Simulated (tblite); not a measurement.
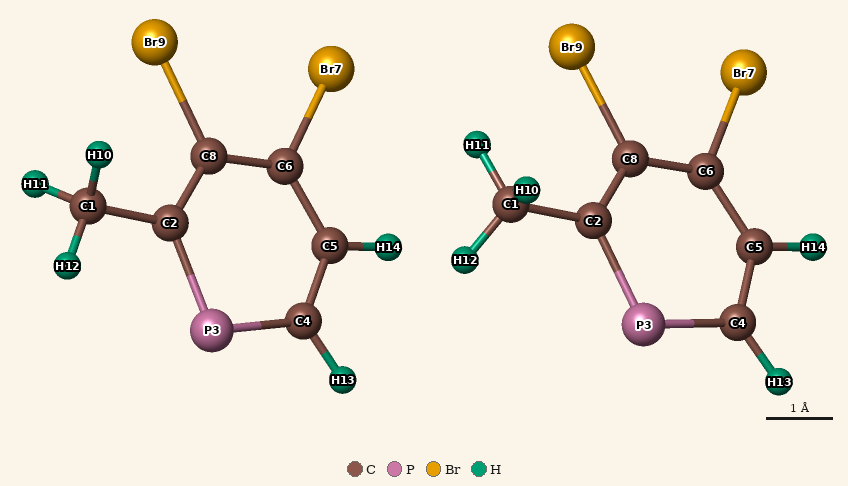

Two geometries of C6H5Br2P, drawn at one scale. One is the start of a relaxation, the other its converged end. A ball-and-stick model, seen at a tilt.

Level of theory: GFN2-xTB geometry optimisation, gas phase in tblite 0.8.0. 

> Which geometry has the lower energy?

The left one is the relaxed one. The energy falls by 34.8 kJ/mol in 65 geometry steps. H11 moves most after the best rigid fit: 0.72 Å. Largest moves by element: H 0.72 Å, Br 0.22 Å, C 0.17 Å, P 0.16 Å. Some distances before and after: Br7–Br9 3.157 → 3.237 Å, P3–C4 1.768 → 1.731 Å, C1–H11 1.121 → 1.090 Å, C6–Br7 1.926 → 1.903 Å. Among the angles between lasting bonds that change: P3–C4–C5 117.7° → 125.5°, C2–P3–C4 107.7° → 100.9°, P3–C2–C8 118.2° → 123.6°. Groups turn about C1–C2 by about 45°. The run took 0.61 s on 1 thread of Arm Neoverse V1 (shared host).
